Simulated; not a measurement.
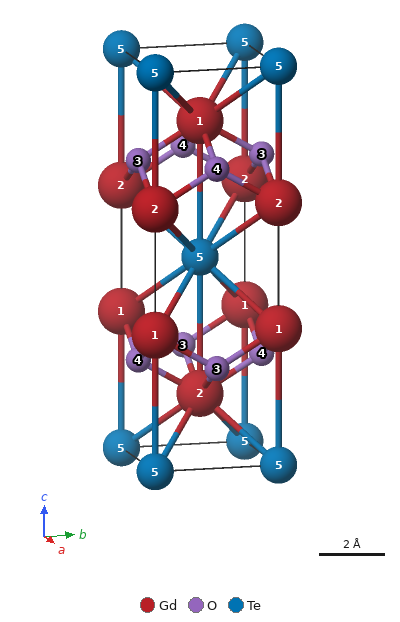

Fig. 1: The input geometry (ball-and-stick view of the cell 2 times as large as that of the calculation, set on its symmetry axes, seen slightly off an axis; atoms are numbered from 1 in the order of the input). An atom can appear more than once, as a periodic image.

# Single-point calculation, with input and output: Gd2TeO2

System: Gd2TeO2 (I4/mmm, 5 atoms in the cell).
Method: DFT PBE, scalar-relativistic, plane waves, PAW, spin-polarised.

The structure was built on a prototype by a generator; it need not be a known phase. Figures and captions count atoms from 1; the log counts them from 0 in places.

The program's output
```
basis.fft_grid_basis auto: the FFT boxes are laid along the combinations [[1, 0, 1], [0, 1, 1], [0, 0, 1]] of the cell's own vectors, 3.968, 3.968 and 6.905 Å long. The dense box has 27×27×48 points. Along the cell's own vectors, as sized, it would have 48×48×48, 3.16 times as many. Of the 16 symmetry operations that the crystal satisfies within crystal.symmetry.tolerance (time reversal apart; of a slab, those that keep its plane) the dense box along the cell's own vectors carries 16, and the one as laid loses 12 of those. basis.fft_grid_basis: typed keeps the cell's own vectors: state it where this run's energies or levels are differenced outside the engine with another run's, or held beside a run that keeps those vectors.
Gd: projections on atomic orbitals take those of the free atom [Kr 4d10] 4f7 5s2 5p6 5d1 6s2, of charge +0.00 (hamiltonian.pseudopotentials.projection_atoms); the dataset's partial waves leave at most 2.5e-4 of an orbital's norm unspanned inside its sphere
Engine: dft, aarch64-unknown-linux-gnu
Pseudopotentials: kind: paw
Pseudopotential: Gd, paw, valence charge 18, recommended cutoff 420 eV (normal), Gd.paw
Pseudopotential: O, paw, valence charge 6, recommended cutoff 420 eV (normal), O.paw
Pseudopotential: Te, paw, valence charge 16, recommended cutoff 420 eV (normal), Te.paw
Functional definition: PBE
  parameter kappa = 0.804
  parameter beta = 0.06672455060314922
  exchange = pbe_x(kappa = kappa, mu = beta*pi^2/3)
  correlation = pbe_c(beta = beta)
Crystal: 5 atoms, lattice volume = 99.344 Å³
Basis set: ecut = 420 eV, 1961 PW (Γ), FFT grids on a1+a3, a2+a3, a3, exchange–correlation on 54×54×96 points (8 copies of the dense FFT grid, shifted against one another)
Bands: 47, of which v1, the nominal top of the filled ones, is band 32 counted from 1 (31 counted from 0)
Symmetry: 16 space group operations
Space group: I4/mmm (ITA 139), of the structure as read, at distance tolerance 4.6e-5 Å
Magnetic group: BNS 139.531 (UNI 1191), of the structure as read, at distance tolerance 4.6e-5 Å
k-points: 30 of 216
Non-local potential: Gd, projectors of the file, l = 0: 3, l = 1: 2, l = 2: 2, l = 3: 3
Non-local potential: O, projectors of the file, l = 0: 2, l = 1: 2, l = 2: 1
Non-local potential: Te, projectors of the file, l = 0: 2, l = 1: 2, l = 2: 2, l = 3: 2
PAW form: soft (Blöchl's): semilocal exchange-correlation on the pseudo side does not see the compensation charge
PAW one-centre angular grid: Gd, 590 points (default); XC on 64 Gauss nodes
PAW one-centre angular grid: O, 110 points (default); XC on 64 Gauss nodes
PAW one-centre angular grid: Te, 590 points (default); XC on 64 Gauss nodes
Initial density: superposition of atomic densities (chi_scale 0.1, normalization cell, long waves kept (reshape's long-wave potential 0.19 eV rms))
Starting moments: Σ|m| = 14 μB on 2 of 5 sites
Initial wavefunctions: pseudopotential atomic-orbital guess
Functional: x = pbe(κ = 0.804, μ = 0.2195149727645171), c = pbe(β = 0.06672455060314922)
SCF iter   1: F=—  HF=-26785.645995 eV  |F-HF|=—  |Δ(HF+E_count)|=         —  Δρ=2.15e-1 (↑2.15e-1 ↓1.16e-1)  dr2=8.81e1  dr2_m=1.13e1  M=10.665 μB ∫|m|=10.747 μB  β_m=0.09  ethr=3.10e-3  ⟨swp⟩=5.7  Hψ=9931  notcnv=0  defer=1
Mixer restart at iter 1: flushing history
preconditioner: auto → Kerker (q_TF=auto, 2.536 Å⁻¹)  [metal: Δε(μ)=0.001 eV  Ē_g=11.104 eV  σ=0.100 eV  W_gap=0.01  n_scr=32 (ndim 8)  ℏωp=26.3 eV  f_vac=0.000  D(μ)=33.14/eV (n_scr^D=762)]
spin=Collinear: Kerker preconditioning applied to the charge; magnetization (m = ρ↑ − ρ↓) channel mixes plain (no charge-response kernel on spin).
SCF iter   2: F=—  HF=-26783.733113 eV  |F-HF|=—  |Δ(HF+E_count)|=    1.91e0  Δρ=2.14e-1 (↑1.84e-1 ↓2.14e-1)  dr2=1.80e0  dr2_m=3.57e1  M=14.000 μB ∫|m|=14.230 μB  β_m=0.27  ethr=3.10e-3  ⟨swp⟩=3.4  Hψ=6028  notcnv=0  defer=280
Mixer restart at iter 2: flushing history
preconditioner: auto → Resta (q_TF=auto, 2.536 Å⁻¹)  ε∞=6.5  [insulator: Δε(μ)=0.537 eV  Ē_g=11.253 eV  σ=0.100 eV  W_gap=1.00  n_scr=32 (ndim 8)  ℏωp=26.3 eV  f_vac=0.000  D(μ)=0.00/eV (n_scr^D=0)  ε∞_Penn≈6.5]
spin=Collinear: Resta preconditioning applied to the charge; magnetization (m = ρ↑ − ρ↓) channel mixes plain (no charge-response kernel on spin).
SCF iter   3: F=—  HF=-26783.267563 eV  |F-HF|=—  |Δ(HF+E_count)|=   4.66e-1  Δρ=1.62e-1 (↑1.38e-1 ↓1.62e-1)  dr2=1.41e0  dr2_m=2.01e1  M=14.000 μB ∫|m|=14.116 μB  β_m=0.47  ethr=2.82e-3  ⟨swp⟩=2.1  Hψ=5713  notcnv=0  defer=283
Mixer restart at iter 3: flushing history
SCF iter   4: F=—  HF=-26782.079214 eV  |F-HF|=—  |Δ(HF+E_count)|=    1.19e0  Δρ=9.47e-2 (↑7.72e-2 ↓9.47e-2)  dr2=9.62e-1  dr2_m=6.50e0  M=13.997 μB ∫|m|=14.019 μB  β_m=0.86  ethr=2.21e-3  ⟨swp⟩=2.0  Hψ=5066  notcnv=0  defer=301
Mixer restart at iter 4: flushing history
SCF iter   5: F=—  HF=-26781.493664 eV  |F-HF|=—  |Δ(HF+E_count)|=   5.86e-1  Δρ=2.70e-2 (↑1.79e-2 ↓2.70e-2)  dr2=4.71e-1  dr2_m=3.23e-1  M=13.999 μB ∫|m|=14.000 μB  β_m=0.30  ethr=1.50e-3  ⟨swp⟩=2.1  Hψ=5381  notcnv=0  defer=303
Mixer restart at iter 5: flushing history
spin-set hold released at iteration 5 (site moments contracting): the magnetisation degrees of freedom join the quasi-Newton model from the next iteration; the mixer history was flushed
SCF iter   6: F=—  HF=-26785.328703 eV  |F-HF|=—  |Δ(HF+E_count)|=    3.84e0  Δρ=2.06e-2 (↑1.31e-2 ↓2.06e-2)  dr2=2.39e-1  dr2_m=1.90e-1  M=14.000 μB ∫|m|=14.002 μB  β_m=0.65  ethr=7.36e-4  ⟨swp⟩=2.2  Hψ=5440  notcnv=0  defer=273
SCF iter   7: F=—  HF=-26788.911285 eV  |F-HF|=—  |Δ(HF+E_count)|=    3.58e0  Δρ=5.50e-3 (↑5.50e-3 ↓4.47e-3)  dr2=6.82e-2  dr2_m=2.23e-3  M=14.000 μB ∫|m|=14.011 μB  β_m=0.66  ethr=3.74e-4  ⟨swp⟩=2.6  Hψ=5545  notcnv=0  defer=273
SCF iter   8: F=—  HF=-26788.907252 eV  |F-HF|=—  |Δ(HF+E_count)|=   4.03e-3  Δρ=2.66e-3 (↑2.59e-3 ↓2.66e-3)  dr2=2.67e-2  dr2_m=1.12e-4  M=14.000 μB ∫|m|=14.012 μB  β_m=0.63  ethr=1.07e-4  ⟨swp⟩=2.1  Hψ=4595  notcnv=0  defer=277
SCF iter   9: F=—  HF=-26788.903271 eV  |F-HF|=—  |Δ(HF+E_count)|=   3.98e-3  Δρ=5.95e-4 (↑5.95e-4 ↓5.94e-4)  dr2=2.05e-3  dr2_m=1.74e-5  M=14.000 μB ∫|m|=14.008 μB  β_m=0.65  ethr=4.17e-5  ⟨swp⟩=2.0  Hψ=4309  notcnv=0  defer=273
SCF iter  10: F=—  HF=-26788.903346 eV  |F-HF|=—  |Δ(HF+E_count)|=   7.49e-5  Δρ=3.47e-4 (↑3.47e-4 ↓3.00e-4)  dr2=7.46e-4  dr2_m=2.62e-6  M=14.000 μB ∫|m|=14.008 μB  β_m=0.67  ethr=3.21e-6  ⟨swp⟩=2.2  Hψ=4019  notcnv=0  defer=273
SCF iter  11: F=—  HF=-26788.903407 eV  |F-HF|=—  |Δ(HF+E_count)|=   6.07e-5  Δρ=1.91e-4 (↑1.58e-4 ↓1.91e-4)  dr2=2.12e-4  dr2_m=1.15e-6  M=14.000 μB ∫|m|=14.007 μB  β_m=0.84  ethr=1.17e-6  ⟨swp⟩=2.0  Hψ=4449  notcnv=0  defer=273
SCF iter  12: F=—  HF=-26788.903457 eV  |F-HF|=—  |Δ(HF+E_count)|=   4.97e-5  Δρ=4.94e-5 (↑4.77e-5 ↓4.94e-5)  dr2=1.40e-5  dr2_m=2.36e-7  M=14.000 μB ∫|m|=14.007 μB  β_m=0.81  ethr=3.32e-7  ⟨swp⟩=2.1  Hψ=3812  notcnv=0  defer=273
SCF iter  13: F=—  HF=-26788.903509 eV  |F-HF|=—  |Δ(HF+E_count)|=   5.26e-5  Δρ=1.96e-5 (↑1.26e-5 ↓1.96e-5)  dr2=7.36e-7  dr2_m=6.84e-8  M=14.000 μB ∫|m|=14.007 μB  β_m=0.91  ethr=2.18e-8  ⟨swp⟩=2.0  Hψ=4354  notcnv=0  defer=273
SCF iter  14: F=—  HF=-26788.903510 eV  |F-HF|=—  |Δ(HF+E_count)|=   6.66e-7  Δρ=5.45e-6 (↑5.45e-6 ↓4.22e-6)  dr2=1.15e-7  dr2_m=2.64e-9  M=14.000 μB ∫|m|=14.007 μB  β_m=0.95  ethr=1.15e-9  ⟨swp⟩=2.0  Hψ=4451  notcnv=0  defer=273
iter 15 met the thresholds in force, and the SCF goes on: an eigenvalue changes by 0.12 meV, over its tolerance of 0.06 meV (output.eigenvalues, Limitations)
SCF iter  15: F=-26788.903510 eV  HF=-26788.903510 eV  |F-HF|=7.28e-11  |Δ(HF+E_count)|=   3.13e-8  Δρ=1.61e-6 (↑1.61e-6 ↓1.45e-6)  dr2=1.17e-8  dr2_m=7.40e-11  M=14.000 μB ∫|m|=14.007 μB  β_m=0.96  ethr=1.56e-10  ⟨swp⟩=11.9  Hψ=12507  notcnv=0
SCF iter  16: F=-26788.903510 eV  HF=-26788.903510 eV  |F-HF|=4.44e-10  |Δ(HF+E_count)|=   4.14e-9  Δρ=4.30e-7 (↑3.99e-7 ↓4.30e-7)  dr2=6.87e-10  dr2_m=1.49e-11  M=14.000 μB ∫|m|=14.007 μB  ethr=1.83e-11  ⟨swp⟩=2.0  Hψ=7913  notcnv=0
SCF 1 converged in 16 iterations: F = -26788.903510 eV  dr2 = 6.87e-10
  greatest PAW one-centre occupation: 0.999 electrons in one spin orbital (limit 2), on the Gd atom at site 1 (counted from 0), in its partial waves of l = 0
```

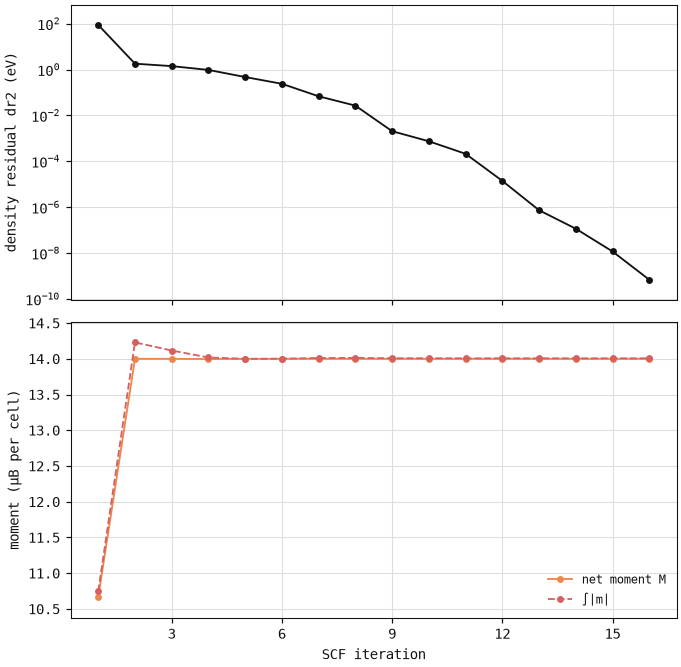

Fig. 2: Convergence of the self-consistent field: density residual dr2 and magnetic moment against the SCF iteration. The residual falls at every step. The net moment goes from 10.7 to 14.0 μB per cell.

```
SCF converged after 16 iterations
an eigenvalue changed by more than its tolerance at an iteration that met the thresholds in force, so the SCF went on 1 time: the last check found none over its tolerance
Magnetization: 14.0000 μB (39.0000 up, 25.0000 down)
Absolute magnetization: 14.0074 μB (∫|ρ↑−ρ↓|, with the PAW one-centre terms)
Spin contamination: 0.0158 ħ² per cell (⟨S²⟩ above its minimum at these occupations)
Per-site moments (μB) at R_I (Å): [(6.784861875148518, 0.9482315700459034), (6.7848618751485175, 0.9482315700459034), (0.012378627671430852, 0.9482315700459034), (0.012378627671430921, 0.9482315700459034), (0.00252568338944648, 1.4198498421852381)]
Free energy (F): -26788.903510 eV
Harris-Foulkes:  -26788.903510 eV  (|F-HF|=4.44e-10)
Internal energy: -26788.903510 eV  (E = F + TS)
E sigma→0 (E₀):  -26788.903510 eV
Fermi energy:    12.584235 eV
--- Per-component energies (eV) ---
  E_band       = -207.314591
  E_kinetic    = 1338.345939
  E_local      = -5894.615167  (includes V_loc(G=0)·N_el)
  E_nonlocal   = 365.213149
  E_hartree    = 2723.415327
  E_xc         = -741.667609
  E_vxc        = -802.661688  (∫ρ·V_xc dr)
  E_paw        = -17878.288997  (= ΣΔE_a)
  E_vpaw       = -660.432763  (= ΣTr[D̂ρ^β])
  E_aug_tail   = 0.004699  (compensation charges beyond the density's cutoff)
  E_ewald      = -6701.310850
  E_smearing   = -0.000000  (= −TS)
  E_closure    = 0.000000  (closes the sum)
  Σ components = -26788.903510   (vs F -26788.903510, Δ=0.00e0)
--- Forces (eV/Å), atoms counted from 1 ---
  atom   1  Gd     0.00000000     0.00000000    -0.66322620
  atom   2  Gd     0.00000000     0.00000000     0.66322620
  atom   3  O      0.00000000     0.00000000     0.00000000
  atom   4  O      0.00000000     0.00000000     0.00000000
  atom   5  Te     0.00000000     0.00000000    -0.00000000
  max |Σ_I F_I| component: 4.34e-19 eV/Å
--- Stress (GPa, compression-positive) ---
       -0.695855      -0.000000      -0.000000
       -0.000000      -0.695855       0.000000
        0.000000       0.000000      -0.303585
  P = ⅓ Tr σ = -0.5651 GPa (-5.651 kbar)
--- Band table (eV; the first three rows and the last of 60) ---
  k-point 0 ↑: bands = ["-32.3926", "-32.3403", "-23.7013", "-23.6995", "-23.6882", "-23.6882", "-23.6788", "-10.5640", "-9.8515", "-9.8515", "-9.7230", "-9.6507", "-9.6507", "-5.5739", "-5.3172", "1.3862", "6.6428", "7.4206", "7.4206", "7.6328", "7.8797", "7.8797", "8.1227", "8.1441", "8.1562", "8.1629", "8.1629", "8.2052", "8.2052", "8.2200", "8.2448", "8.3033", "8.3033", "8.3438", "9.7333", "9.7333", "11.1069", "11.7267", "11.7267", "13.8458", "15.3837", "15.6429", "15.9518", "16.2528", "16.5269", "16.9585", "17.7729"]
  k-point 1 ↑: bands = ["-32.3822", "-32.3423", "-23.7019", "-23.6977", "-23.6885", "-23.6884", "-23.6782", "-10.5738", "-10.0840", "-9.9054", "-9.7538", "-9.6860", "-9.6831", "-5.3011", "-5.1228", "1.5708", "7.0121", "7.4409", "7.5794", "7.5830", "7.7870", "7.9668", "8.1271", "8.1464", "8.1483", "8.1536", "8.1859", "8.1932", "8.1935", "8.2127", "8.2173", "8.3651", "8.4520", "8.5388", "9.2932", "9.7850", "10.4028", "10.9155", "10.9748", "14.5061", "15.7924", "15.8727", "16.2142", "16.4368", "16.7203", "17.1191", "17.4530"]
  k-point 2 ↑: bands = ["-32.3614", "-32.3462", "-23.7030", "-23.6942", "-23.6891", "-23.6890", "-23.6769", "-10.6230", "-10.4787", "-9.9152", "-9.8929", "-9.7475", "-9.7072", "-4.8350", "-4.7871", "2.0239", "7.0764", "7.3394", "7.6740", "7.7755", "7.7782", "7.9541", "8.1258", "8.1350", "8.1547", "8.1590", "8.1633", "8.1785", "8.2005", "8.2232", "8.2451", "8.6098", "8.6533", "8.9716", "9.2432", "9.3217", "9.6954", "10.1851", "10.5865", "13.5951", "15.3526", "15.9146", "15.9392", "16.6162", "17.1307", "17.9365", "18.0895"]
  k-point 29 ↓: bands = ["-29.3592", "-29.2945", "-23.7013", "-23.7000", "-23.6876", "-23.6876", "-23.6783", "-8.8527", "-7.7083", "-7.7083", "-7.6306", "-7.4219", "-7.4219", "-5.5422", "-4.6284", "1.3651", "7.5841", "7.7512", "7.7512", "7.9723", "9.4666", "9.4782", "9.4782", "11.4925", "11.4925", "13.1947", "13.2272", "13.2938", "13.3605", "13.4007", "13.4007", "13.4156", "13.4156", "13.4275", "13.5076", "13.5505", "13.5505", "13.6568", "13.6568", "14.2149", "15.4563", "16.3572", "17.6198", "17.7281", "17.9515", "18.4614", "18.4614"]
--- Löwdin populations: 5 sites ---
  site symbol       q [e]    m [muB]
     0     Gd     17.1845     6.9686
     1     Gd     17.1845     6.9686
     2      O      6.5745     0.0268
     3      O      6.5745     0.0268
     4     Te     16.3718     0.0057
  spilling = 0.001723 (of n_electrons = 64.000000)
--- Occupation matrices: 2 shells (Löwdin-built; ε = 2.00e-2, provisional) ---
  Gd0 f_4F: site group C4v (4mm)
  Gd0 f_4F up     Tr n = 6.9938  λ = 0.998 0.999 0.999 0.999 1.000 1.000 1.000  [7× z3 0.14 E(0.57)]
  Gd0 f_4F dn     Tr n = 0.1426  λ = 0.012 0.012 0.016 0.021 0.021 0.026 0.033  [7× z3 0.14 E(0.57)]
  Gd1 f_4F: site group C4v (4mm)
  Gd1 f_4F up     Tr n = 6.9938  λ = 0.998 0.999 0.999 0.999 1.000 1.000 1.000  [7× z3 0.14 E(0.57)]
  Gd1 f_4F dn     Tr n = 0.1426  λ = 0.012 0.012 0.016 0.021 0.021 0.026 0.033  [7× z3 0.14 E(0.57)]
  Tr n, λ and their labels are of the run-group-symmetrised matrices; stabiliser: 16 of 32 elements of G0×{1,Θ} (closed), max defect 2.9e-15 at τ = 4.2e-3
```

File populations.tsv
```
# site	symbol	l	j	q_up	q_dn
# orbitals = lowdin
# n_electrons = 64.000000
# spilling = 0.001723
# projection_atom_Gd: [Kr 4d10] 4f7 5s2 5p6 5d1 6s2
0	Gd	0_5S	-	0.985365	0.987003
0	Gd	0_6S	-	0.205946	0.192244
0	Gd	1_5P	-	2.987438	2.982568
0	Gd	2_5D	-	0.903956	0.803470
0	Gd	3_4F	-	6.993843	0.142620
1	Gd	0_5S	-	0.985365	0.987003
1	Gd	0_6S	-	0.205946	0.192244
1	Gd	1_5P	-	2.987438	2.982568
1	Gd	2_5D	-	0.903956	0.803470
1	Gd	3_4F	-	6.993843	0.142620
2	O	0_2S	-	0.844522	0.844350
2	O	1_2P	-	2.456117	2.429522
3	O	0_2S	-	0.844522	0.844350
3	O	1_2P	-	2.456117	2.429522
4	Te	0_5S	-	0.863915	0.862450
4	Te	1_5P	-	2.326299	2.322108
4	Te	2_4D	-	4.998549	4.998497
```

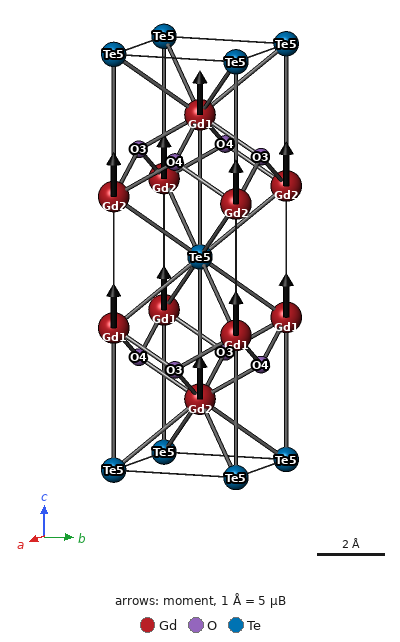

Fig. 3: Magnetic moments of the sites as black arrows (ball-and-stick view of the cell 2 times as large as that of the calculation, set on its symmetry axes, seen slightly off an axis; atoms are numbered from 1 in the order of the input); small moments hardly show. The run is collinear, so the axis drawn is arbitrary. Site moments: Gd1, Gd2 (6.78 μB). They are counted near the atoms and needn't add up to the moment of the cell.

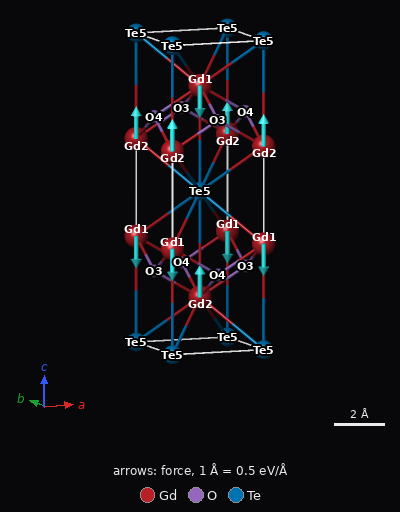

Fig. 4: Forces on the atoms as teal arrows (ball-and-stick view of the cell 2 times as large as that of the calculation, set on its symmetry axes, seen slightly off an axis; atoms are numbered from 1 in the order of the input). The largest act on Gd1, Gd2 (0.66 eV/Å). The geometry is not a stationary point of this energy.

The run was set up as follows.

Input
```yaml
crystal:
  lattice:
    - [-1.98412307, 1.98412307, 6.30874084]
    - [1.98412307, -1.98412307, 6.30874084]
    - [1.98412307, 1.98412307, -6.30874084]
  atoms:
    - { symbol: Gd, position: [0.342, 0.342, 0.0], spin: 7.0 }
    - { symbol: Gd, position: [0.658, 0.658, 0.0], spin: 7.0 }
    - { symbol: O, position: [0.75, 0.25, 0.5] }
    - { symbol: O, position: [0.25, 0.75, 0.5] }
    - { symbol: Te, position: [0.0, 0.0, 0.0] }
basis:
  ecutwfc: 420
kpoints:
  mp_grid: { grid: [6, 6, 6] }
hamiltonian:
  xc: pbe
scf:
  occupations: { method: gaussian, width: 0.1 }
  lower_state_search: "off"
output:
  forces: true
  stress: true
  eigenvalues: true
  populations: true
  hubbard: { sites: [{ species: Gd, l: f }] }
magnetization:
  spin_polarized: true
```

Launched with:
```bash
dft run input.yaml --threads 8 --pin off --max-ram 14336MiB --backend cpu --events-out ev --progress --plain --runs-dir out
```

Results in brief

```tsv
quantity	value
outcome	converged
space group (tolerance 0.01 Å)	I4/mmm (139)
electrons treated	64
free energy	−26788.9035 eV
Fermi energy	12.584 eV
gap on the k-point mesh	1.22 eV
net moment of the cell	14.00 μB
integrated absolute moment	14.01 μB
pressure	−0.57 GPa
largest force (length of the vector)	0.663 eV/Å
hardware	8 threads of Arm Neoverse V1, 24 GiB of memory available, shared host
wall time	5.3 s (CPU time 38 s)
peak memory	0.72 GiB
```

The electronic state found may not be the lowest one. Semilocal DFT without U tends to delocalise the f electrons of such compounds and to underestimate the gap.
